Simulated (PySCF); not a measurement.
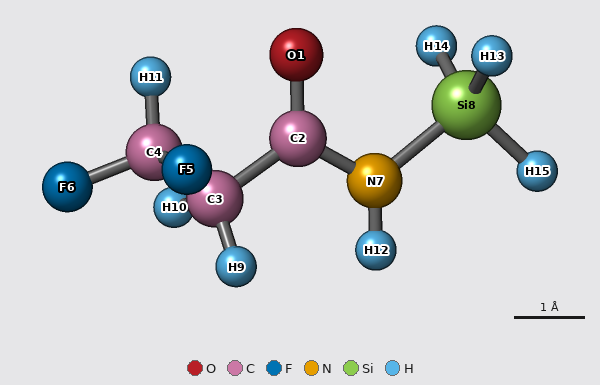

**Figure 1.** The structure as given in the input (ball-and-stick view, seen at a tilt; atoms are numbered from 1 in the order of the input).

## C3H7F2NOSi: NMR shielding calculation

System: C3H7F2NOSi, SMILES O=C(CC(F)F)N[SiH3].
Method: GIAO PBE0/6-31++G** NMR shielding, non-relativistic, gas phase (PySCF 2.14.0).

The geometry comes from this level: GFN2-xTB. It belongs to a series of runs on one base structure; here: PBE0/6-31++G**; conv 1e-07. Figures and captions count atoms from 1; the log counts them from 0 in places.

### Input
```
{"job": {"kind": "nmr", "xc": "PBE0", "basis": "6-31++G**", "pop": false, "scf": {"conv": 1e-07}}, "charge": 0, "multiplicity": 1}
O      0.186039    -0.118045    -1.300608
C      0.102375    -0.155697    -0.089100
C     -1.219544    -0.363867     0.637730
C     -2.371130     0.172924    -0.197030
F     -2.515895     1.506420    -0.007174
F     -3.547809    -0.384978     0.183896
N      1.207069    -0.039900     0.659221
Si     2.694649     0.162688    -0.271087
H     -1.215663     0.124739     1.613459
H     -1.372608    -1.436753     0.778710
H     -2.231960    -0.008343    -1.272746
H      1.134389    -0.064705     1.662765
H      2.588225     1.391983    -1.042306
H      2.879278    -1.039266    -1.072564
H      3.678172     0.260788     0.810024
```

The first line tells a small driver script what to run in PySCF; the rest is the geometry in Å.

Hardware: 1 CPU thread, shared host.

Run as:
```bash
OMP_NUM_THREADS=1 python <driver script> task.json out
```

### Output
```
final grid: 128568 points
cycle   1  E = -736.9518691074  dE =  1.175e+00  |g| = 9.627e-01  |ddm| = 4.142e+00
cycle   2  E = -736.4543395349  dE =  4.975e-01  |g| = 1.857e+00  |ddm| = 3.694e+00
cycle   3  E = -737.1164715668  dE = -6.621e-01  |g| = 2.882e-01  |ddm| = 2.880e+00
cycle   4  E = -737.1320425738  dE = -1.557e-02  |g| = 8.576e-02  |ddm| = 3.963e-01
cycle   5  E = -737.1333412749  dE = -1.299e-03  |g| = 2.221e-02  |ddm| = 1.030e-01
cycle   6  E = -737.1334532616  dE = -1.120e-04  |g| = 4.249e-03  |ddm| = 3.545e-02
cycle   7  E = -737.1334572759  dE = -4.014e-06  |g| = 1.046e-03  |ddm| = 8.892e-03
cycle   8  E = -737.1334574526  dE = -1.767e-07  |g| = 4.765e-04  |ddm| = 1.779e-03
cycle   9  E = -737.1334575007  dE = -4.812e-08  |g| = 5.048e-05  |ddm| = 8.306e-04
converged SCF energy = -737.1334575007

GIAO shielding tensors (ppm)
atom      isotropic    diamagn.    paramagn.     s11        s22        s33       span
  0 O      -41.293     394.656    -435.949   -318.126   -148.867    343.115    661.242
  1 C       33.699     254.372    -220.673    -36.887     23.813    114.171    151.058
  2 C      154.843     253.380     -98.537    138.164    146.261    180.105     41.940
  3 C       80.788     244.321    -163.534     64.485     80.746     97.131     32.646
  4 F      316.908     466.025    -149.117    227.960    346.529    376.235    148.275
  5 F      322.805     462.549    -139.744    207.843    347.644    412.927    205.085
  6 N      164.378     343.521    -179.143     72.280    176.254    244.600    172.319
  7 Si     455.044     872.885    -417.840    420.155    459.120    485.858     65.702
  8 H       29.250      31.171      -1.921     25.873     30.498     31.378      5.505
  9 H       29.062      30.058      -0.996     25.306     29.367     32.515      7.209
 10 H       24.754      28.379      -3.625     22.225     24.884     27.152      4.927
 11 H       27.138      33.699      -6.560     21.688     27.679     32.048     10.359
 12 H       27.017      27.298      -0.281     23.538     25.387     32.126      8.587
 13 H       27.050      27.202      -0.152     23.625     25.251     32.274      8.649
 14 H       27.527      27.010       0.517     24.386     25.842     32.352      7.967
```

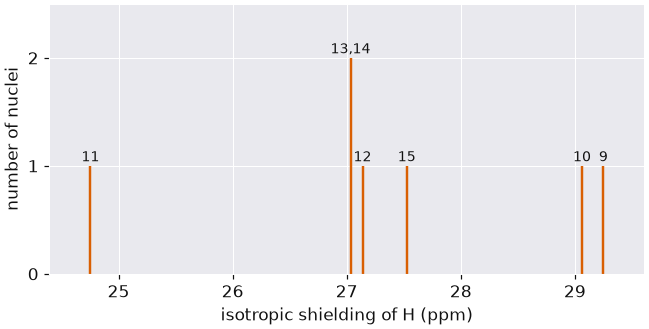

**Figure 2.** Isotropic shieldings of the hydrogen nuclei in this fixed geometry, labelled by atom number; shielding grows to the right, so chemical shift grows to the left. The least shielded is H11 (24.8 ppm), the most shielded H9 (29.2 ppm).

### Results in brief

- outcome: converged
- total energy: −737.133458 hartree
- HOMO: −8.12 eV
- LUMO: −0.49 eV
- dipole moment: 3.83 D
- isotropic shielding, O: −41.3 ppm
- isotropic shielding, C: 33.7 to 154.8 ppm
- isotropic shielding, F: 316.9 to 322.8 ppm
- isotropic shielding, N: 164.4 ppm
- isotropic shielding, Si: 455.0 ppm
- wall time: 23 s
- peak memory: 0.91 GiB

### Remarks

Settings chosen away from the usual ones: PBE0/6-31++G**; conv 1e-07.

Hardware: one thread of Arm Neoverse V2. The machine was shared with other jobs.
